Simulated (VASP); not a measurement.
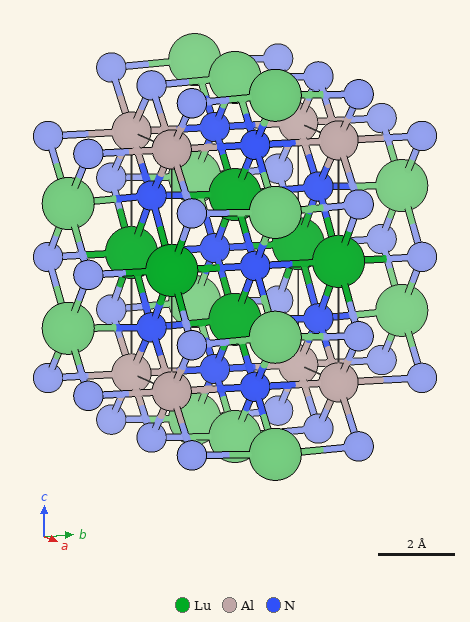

Figure 1. The input geometry (ball-and-stick view of the cell of the calculation, seen slightly off an axis; neighbours outside the cell are drawn fainter). An atom can appear more than once, as a periodic image. Near neighbours in the periodic cell (some may lie outside the picture): Lu has 6 N at 2.27 to 2.41 Å; Al has 6 N at 2.21 to 2.35 Å; N has 6 Lu at 2.34 to 2.35 Å; N has 2 Al at 2.21 to 2.35 Å and 4 Lu at 2.27 to 2.41 Å.

## Band-structure run, with input and output: Lu₃AlN₄ (part 1 of 3)

System: Lu₃AlN₄ (Pmmm, 8 atoms in the cell).
Method: Kohn-Sham DFT of a periodic cell, PBE, spin-orbit coupling, VASP PAW PBE potentials, recommended, no spin polarisation (VASP 6.6.1).

The structure was built on a prototype by a generator; it need not be a known phase.

INCAR:
```
SYSTEM = Lu3AlN4
PREC = Accurate ; ENCUT = 520
EDIFF = 1E-7 ; ISMEAR = 0
SIGMA = 0.1 ; LREAL = .FALSE.
LASPH = .TRUE. ; NELM = 60
ALGO = Normal ; ISIF = 2
LWAVE = .FALSE. ; LCHARG = .FALSE.
MAGMOM = 0 0 0 0 0 0 0 0 0 0 0 0 0 0 0 0 0 0 0 0 0 0 0 0 ; LORBIT = 11
LSORBIT = .TRUE. ; GGA_COMPAT = .FALSE.
GGA = PE ; KPAR = 8
```

KPOINTS:
```
regular mesh
0
G
  7 4 4
  0 0 0
```

KPOINTS_OPT:
```
path GXSYGZURTZ,YT,UX,SR
20
line-mode
reciprocal
 0.0000000000  0.0000000000  0.0000000000  G
 0.5000000000  0.0000000000  0.0000000000  X

 0.5000000000  0.0000000000  0.0000000000  X
 0.5000000000  0.5000000000  0.0000000000  S

 0.5000000000  0.5000000000  0.0000000000  S
 0.0000000000  0.5000000000  0.0000000000  Y

 0.0000000000  0.5000000000  0.0000000000  Y
 0.0000000000  0.0000000000  0.0000000000  G

 0.0000000000  0.0000000000  0.0000000000  G
 0.0000000000  0.0000000000  0.5000000000  Z

 0.0000000000  0.0000000000  0.5000000000  Z
 0.5000000000  0.0000000000  0.5000000000  U

 0.5000000000  0.0000000000  0.5000000000  U
 0.5000000000  0.5000000000  0.5000000000  R

 0.5000000000  0.5000000000  0.5000000000  R
 0.0000000000  0.5000000000  0.5000000000  T

 0.0000000000  0.5000000000  0.5000000000  T
 0.0000000000  0.0000000000  0.5000000000  Z

 0.0000000000  0.5000000000  0.0000000000  Y
 0.0000000000  0.5000000000  0.5000000000  T

 0.5000000000  0.0000000000  0.5000000000  U
 0.5000000000  0.0000000000  0.0000000000  X

 0.5000000000  0.5000000000  0.0000000000  S
 0.5000000000  0.5000000000  0.5000000000  R
```

POSCAR:
```
Lu3AlN4
1.0
    3.2617200000      0.0000000000      0.0000000000
    0.0000000000      4.7028000000      0.0000000000
    0.0000000000      0.0000000000      6.5215700000
Lu Al N
3 1 4
Direct
    0.5000000000      0.5000000000      0.2420490000
    0.0000000000      0.0000000000      0.5000000000
    0.5000000000      0.5000000000      0.7579510000
    0.0000000000      0.0000000000      0.0000000000
    0.0000000000      0.5000000000      0.5000000000
    0.5000000000      0.0000000000      0.7723660000
    0.0000000000      0.5000000000      0.0000000000
    0.5000000000      0.0000000000      0.2276340000
```

Hardware: 8 threads of Intel Xeon (Granite Rapids), 360 GiB of memory available, shared host.

Launched with:
```bash
cat potpaw_PBE.64/Lu/POTCAR potpaw_PBE.64/Al/POTCAR potpaw_PBE.64/N/POTCAR > POTCAR
mpirun -np 8 vasp_ncl > vasp.out
```

OSZICAR:
```
N       E                     dE             d eps       ncg     rms          rms(c)
DAV:   1     0.188793216965E+04    0.18879E+04   -0.22456E+04 11760   0.535E+03
DAV:   2     0.436469318760E+03   -0.14515E+04   -0.13588E+04 10184   0.142E+03
DAV:   3     0.205762797560E+02   -0.41589E+03   -0.39112E+03  8460   0.406E+02
DAV:   4    -0.634941679062E+02   -0.84070E+02   -0.80941E+02  9860   0.156E+02
DAV:   5    -0.729935979940E+02   -0.94994E+01   -0.94118E+01 11184   0.501E+01    0.215E+01
DAV:   6    -0.630995700044E+02    0.98940E+01   -0.43584E+01 14432   0.996E+01    0.854E+00
DAV:   7    -0.643817061993E+02   -0.12821E+01   -0.15611E+01 13496   0.241E+01    0.611E+00
DAV:   8    -0.644256819946E+02   -0.43976E-01   -0.38971E+00 16224   0.282E+01    0.268E+00
DAV:   9    -0.643081861204E+02    0.11750E+00   -0.13781E+00 14248   0.214E+01    0.975E-01
DAV:  10    -0.643655642033E+02   -0.57378E-01   -0.64287E-01 11552   0.442E+00    0.976E-01
[... 95 further cycles ...]
DAV:   4     0.245024880813E+05   -0.17651E+04     6644
DAV:   5     0.243086885267E+05   -0.19380E+03     8568
DAV:   6     0.242971997425E+05   -0.11489E+02     9968
DAV:   7     0.242968237214E+05   -0.37602E+00     9264
DAV:   8     0.242968045107E+05   -0.19211E-01     9688
DAV:   9     0.242968034096E+05   -0.11011E-02     9024
DAV:  10     0.242968033317E+05   -0.77843E-04     9512
DAV:  11     0.242968033249E+05   -0.68322E-05     7312
DAV:  12     0.242968033243E+05   -0.62993E-06     5176
DAV:  13     0.242968033242E+05   -0.65094E-07     4080
```

Parts of OUTCAR:
```
SYSTEM = Lu3AlN4
   PREC = Accurate
   ENCUT = 520
   EDIFF = 1E-7
   ISMEAR = 0
   LREAL = .FALSE.
   LASPH = .TRUE.
   NELM = 60
   ISIF = 2
   LORBIT = 11
   LSORBIT = .TRUE.
   GGA = PE

 ion  position               nearest neighbor table
   1  0.500  0.500  0.242-   7 2.27   7 2.27   5 2.34   5 2.34   8 2.35   8 2.35   3 3.16   4 3.27
                             4 3.27   4 3.27   4 3.27   2 3.32   2 3.32   2 3.32   2 3.32   3 3.36
   2  0.000  0.000  0.500-   5 2.35   5 2.35   8 2.41   6 2.41   6 2.41   8 2.41   4 3.26   4 3.26
                             3 3.32   3 3.32   1 3.32   3 3.32   1 3.32   1 3.32   1 3.32   3 3.32
   3  0.500  0.500  0.758-   7 2.27   7 2.27   5 2.34   5 2.34   6 2.35   6 2.35   1 3.16   4 3.27
                             4 3.27   4 3.27   4 3.27   2 3.32   2 3.32   2 3.32   2 3.32   1 3.36
   4  0.000  0.000  0.000-   6 2.21   8 2.21   6 2.21   8 2.21   7 2.35   7 2.35   2 3.26   2 3.26
                             3 3.27   1 3.27   1 3.27   3 3.27   3 3.27   1 3.27   1 3.27   3 3.27
   5  0.000  0.500  0.500-   1 2.34   3 2.34   1 2.34   3 2.34   2 2.35   2 2.35
   6  0.500  0.000  0.772-   4 2.21   4 2.21   3 2.35   3 2.35   2 2.41   2 2.41
   7  0.000  0.500  0.000-   1 2.27   3 2.27   1 2.27   3 2.27   4 2.35   4 2.35
   8  0.500  0.000  0.228-   4 2.21   4 2.21   1 2.35   1 2.35   2 2.41   2 2.41

  LATTYP: Found a simple orthorhombic cell.
 ALAT       =     3.2617200000
 B/A-ratio  =     1.4418159744
 C/A-ratio  =     1.9994266829

  Lattice vectors:

 A1 = (   3.2617200000,   0.0000000000,   0.0000000000)
 A2 = (   0.0000000000,   4.7028000000,   0.0000000000)
 A3 = (   0.0000000000,   0.0000000000,   6.5215700000)

Analysis of symmetry for initial positions (statically):
=====================================================================
 Subroutine PRICEL returns:
 Original cell was already a primitive cell.

 Routine SETGRP: Setting up the symmetry group for a
 simple orthorhombic supercell.

 Subroutine GETGRP returns: Found  8 space group operations
 (whereof  8 operations were pure point group operations)
 out of a pool of  8 trial point group operations.

The static configuration has the point symmetry D_2h.

Analysis of symmetry for dynamics (positions and initial velocities):
=====================================================================
 Subroutine PRICEL returns:
 Original cell was already a primitive cell.

 Routine SETGRP: Setting up the symmetry group for a
 simple orthorhombic supercell.

 Subroutine GETGRP returns: Found  8 space group operations
 (whereof  8 operations were pure point group operations)
 out of a pool of  8 trial point group operations.

The dynamic configuration has the point symmetry D_2h.

Analysis of structural, dynamic, and magnetic symmetry:
=====================================================================
 Subroutine PRICEL returns:
 Original cell was already a primitive cell.

 Routine SETGRP: Setting up the symmetry group for a
 simple orthorhombic supercell.

 Subroutine GETGRP returns: Found  8 space group operations
 (whereof  8 operations were pure point group operations)
 out of a pool of  8 trial point group operations.

The overall configuration has the point symmetry D_2h.

 Subroutine INISYM returns: Found  8 space group operations
 (whereof  8 operations are pure point group operations),
 and found     1 'primitive' translations

----------------------------------------------------------------------------------------

                                     Primitive cell

  volume of cell :     100.0358

  direct lattice vectors                    reciprocal lattice vectors
     3.261720000  0.000000000  0.000000000     0.306586709  0.000000000  0.000000000
     0.000000000  4.702800000  0.000000000     0.000000000  0.212639279  0.000000000
     0.000000000  0.000000000  6.521570000     0.000000000  0.000000000  0.153337310

  length of vectors
     3.261720000  4.702800000  6.521570000     0.306586709  0.212639279  0.153337310

  position of ions in fractional coordinates (direct lattice)
     0.500000000  0.500000000  0.242049000
     0.000000000  0.000000000  0.500000000
     0.500000000  0.500000000  0.757951000
     0.000000000  0.000000000  0.000000000
     0.000000000  0.500000000  0.500000000
     0.500000000  0.000000000  0.772366000
     0.000000000  0.500000000  0.000000000
     0.500000000  0.000000000  0.227634000

  ion indices of the primitive-cell ions
   primitive index   ion index
                 1           1
                 2           2
                 3           3
                 4           4
                 5           5
                 6           6
                 7           7
                 8           8

----------------------------------------------------------------------------------------

 KPOINTS: regular mesh

Automatic generation of k-mesh.
 Grid dimensions read from file:
 generate k-points for:    7    4    4

 Generating k-lattice:

  Cartesian coordinates                     Fractional coordinates (reciprocal lattice)
     0.043798101  0.000000000  0.000000000     0.142857143  0.000000000  0.000000000
     0.000000000  0.053159820  0.000000000     0.000000000  0.250000000  0.000000000
     0.000000000  0.000000000  0.038334327     0.000000000  0.000000000  0.250000000

  Length of vectors
     0.043798101  0.053159820  0.038334327

  Shift w.r.t. Gamma in fractional coordinates (k-lattice)
     0.000000000  0.000000000  0.000000000

 Subroutine IBZKPT returns following result:
 ===========================================

 Found     36 irreducible k-points:

 Following reciprocal coordinates:
            Coordinates               Weight
  0.000000  0.000000  0.000000      1.000000
  0.142857  0.000000  0.000000      2.000000
  0.285714  0.000000  0.000000      2.000000
  0.428571  0.000000  0.000000      2.000000
  0.000000  0.250000  0.000000      2.000000
  0.142857  0.250000  0.000000      4.000000
  0.285714  0.250000  0.000000      4.000000
  0.428571  0.250000  0.000000      4.000000
  0.000000  0.500000  0.000000      1.000000
  0.142857  0.500000  0.000000      2.000000
  0.285714  0.500000  0.000000      2.000000
  0.428571  0.500000  0.000000      2.000000
  0.000000  0.000000  0.250000      2.000000
  0.142857  0.000000  0.250000      4.000000
  0.285714  0.000000  0.250000      4.000000
  0.428571  0.000000  0.250000      4.000000
  0.000000  0.250000  0.250000      4.000000
  0.142857  0.250000  0.250000      8.000000
  0.285714  0.250000  0.250000      8.000000
  0.428571  0.250000  0.250000      8.000000
  0.000000  0.500000  0.250000      2.000000
  0.142857  0.500000  0.250000      4.000000
  0.285714  0.500000  0.250000      4.000000
  0.428571  0.500000  0.250000      4.000000
 [... further k-points ...]
   k-points           NKPTS =     36   k-points in BZ     NKDIM =     36   number of bands    NBANDS=    116
   number of dos      NEDOS =    301   number of ions     NIONS =      8
   total plane-waves  NPLWV =  43200
   dimension x,y,z NGX =    24 NGY =   36 NGZ =   50
   dimension x,y,z NGXF=    48 NGYF=   72 NGZF=  100
   ions per type =               3   1   4
   NGX,Y,Z   is equivalent  to a cutoff of  12.23, 12.73, 12.75 a.u.
   NGXF,Y,Z  is equivalent  to a cutoff of  24.47, 25.45, 25.49 a.u.
 SYSTEM =  Lu3AlN4
   PREC   = accura    normal or accurate (medium, high low for compatibility)
   ISTART =      0    job   : 0-new  1-cont  2-samecut
   ICHARG =      2    charge: 1-file 2-atom 10-const
   ISPIN  =      1    spin polarized calculation?
   LNONCOLLINEAR =      T non collinear calculations
   LSORBIT =      T    spin-orbit coupling
   LASPH  =      T    aspherical Exc in radial PAW
   ENCUT  =  520.0 eV  38.22 Ry    6.18 a.u.   6.06  8.74 12.13*2*pi/ulx,y,z
   NELM   =     60;   NELMIN=  2; NELMDL= -5     # of ELM steps
   EDIFF  = 0.1E-06   stopping-criterion for ELM
   LREAL  =      F    real-space projection
   EDIFFG = 0.1E-05   stopping-criterion for IOM
   NSW    =      0    number of steps for IOM
   IBRION =     -1    ionic relax: 0-MD 1-quasi-New 2-CG
   NFREE  =      0    steps in history (QN), initial steepest desc. (CG)
   ISIF   =      2    stress and relaxation
   ISYM   =      2    0-nonsym 1-usesym 2-fastsym
   POTIM  = 0.5000    time-step for ionic-motion
   TEBEG  =    0.0;   TEEND  =   0.0 temperature during run
   PSTRESS=    0.0 pullay stress
   NELECT =      98.0000    total number of electrons
   NUPDOWN=      -1.0000    fix difference up-down
   EMIN   =  10.00;   EMAX   =-10.00  energy-range for DOS
   EFERMI =   0.00;   METHOD = LEGACY
   ISMEAR =     0;   SIGMA  =   0.10  broadening in eV -4-tet -1-fermi 0-gaus
   EFERMI_NEDOS =   21; number of points for ismear=-14 and -15
   IALGO  =     38    algorithm
   IMIX   =      4    mixing-type and parameters
     AMIX     =   0.40;   BMIX     =  1.00
     AMIX_MAG =   1.60;   BMIX_MAG =  1.00
  volume/ion in A,a.u.               =      12.50        84.38
  Fermi-wavevector in a.u.,A,eV,Ry     =   1.625917  3.072538 35.968450  2.643607
  Thomas-Fermi vector in A             =   2.718962
   LORBIT       =     11    0 simple, 1 ext, 2 COOP (PROOUT), +10 PAW based schemes
   GGA     = PE    functional components
   LHFCALC =     F    Hartree Fock is set to
   AEXX    =    0.0000 exact exchange contribution
   IVDW    =     0    specifies the selected vdW correction
   LEPSILON=     F    determine dielectric tensor
   LRPA    =     F    only Hartree local field effects (RPA)
 Gauss-broadening in eV      SIGMA  =   0.10
  energy-cutoff  :      520.00
  volume of cell :      100.04
 maximum number of plane-waves:      5428
   NGX = 13   NGY = 17   NGZ = 25

 number of electron      97.9999981 magnetization      -0.0000000     -0.0000000     -0.0000000

 number of electron      97.9999981 magnetization       0.0000000      0.0000000      0.0000000

 number of electron      97.9999981 magnetization      -0.0000000      0.0000000      0.0000000

 number of electron      97.9999981 magnetization       0.0000000     -0.0000000     -0.0000000

 Free energy of the ion-electron system (eV)
  ---------------------------------------------------
  ext. energy  EPLUGINS =         0.00000000
  ---------------------------------------------------
  free energy    TOTEN  =       -64.35338568 eV

  energy without entropy =      -64.35282795  energy(sigma->0) =      -64.35310681

 E-fermi :   4.7930     XC(G=0): -12.3169     alpha+bet :-13.4064

 val. band max:        4.6951287737   @ k =   0.0000   0.0000   0.0000
 cond. band min:       4.8752070507   @ k =   0.0000   0.0000   0.0000
 fundamental gap:      0.1800782770
 Fermi energy:         4.7929655172

 k-point     1 :       0.0000    0.0000    0.0000
  band No.  band energies     occupation
      1     -50.4415      1.00000
      2     -50.4415      1.00000
      3     -49.7882      1.00000
      4     -49.7882      1.00000
      5     -49.7629      1.00000
      6     -49.7629      1.00000
      7     -25.3991      1.00000
      8     -25.3991      1.00000
      9     -24.8085      1.00000
     10     -24.8085      1.00000
     11     -24.6861      1.00000
     12     -24.6861      1.00000
     13     -19.4208      1.00000
     14     -19.4208      1.00000
     15     -19.1761      1.00000
     16     -19.1761      1.00000
     17     -19.0416      1.00000
     18     -19.0416      1.00000
     19     -18.5479      1.00000
     20     -18.5479      1.00000
     21     -18.4709      1.00000
     22     -18.4709      1.00000
     23     -18.3819      1.00000
     24     -18.3819      1.00000
     25     -10.0899      1.00000
     26     -10.0899      1.00000
     27      -8.7578      1.00000
     28      -8.7578      1.00000
     29      -8.4884      1.00000
     30      -8.4884      1.00000
     31      -7.6572      1.00000
     32      -7.6572      1.00000
     33      -0.6614      1.00000
     34      -0.6614      1.00000
     35      -0.1982      1.00000
     36      -0.1982      1.00000
     37      -0.0979      1.00000
     38      -0.0979      1.00000
     39      -0.0590      1.00000
     40      -0.0590      1.00000
     41       0.1586      1.00000
     42       0.1586      1.00000
     43       0.2490      1.00000
     44       0.2490      1.00000
     45       0.4426      1.00000
     46       0.4426      1.00000
     47       0.5236      1.00000
     48       0.5236      1.00000
     49       0.5491      1.00000
     50       0.5491      1.00000
     51       0.5709      1.00000
     52       0.5709      1.00000
     53       0.5941      1.00000
     54       0.5941      1.00000
     55       0.6659      1.00000
     56       0.6659      1.00000
     57       1.2792      1.00000
     58       1.2792      1.00000
     59       1.3753      1.00000
     60       1.3753      1.00000
     61       1.4600      1.00000
     62       1.4600      1.00000
     63       1.4769      1.00000
     64       1.4769      1.00000
     65       1.6979      1.00000
     66       1.6979      1.00000
     67       1.9276      1.00000
     68       1.9276      1.00000
     69       1.9464      1.00000
     70       1.9464      1.00000
     71       1.9733      1.00000
     72       1.9733      1.00000
     73       2.0411      1.00000
     74       2.0411      1.00000
     75       2.0432      1.00000
     76       2.0432      1.00000
     77       2.0651      1.00000
     78       2.0651      1.00000
     79       2.1229      1.00000
     80       2.1229      1.00000
     81       2.1753      1.00000
     82       2.1753      1.00000
     83       2.3759      1.00000
     84       2.3759      1.00000
```

Run time: the PBE band structure with spin-orbit coupling behind this (8 atoms in its input) took 12 min of wall time on 8 MPI ranks of Intel Xeon 6975P-C (Granite Rapids). The machine was shared with other jobs, which can slow a run.
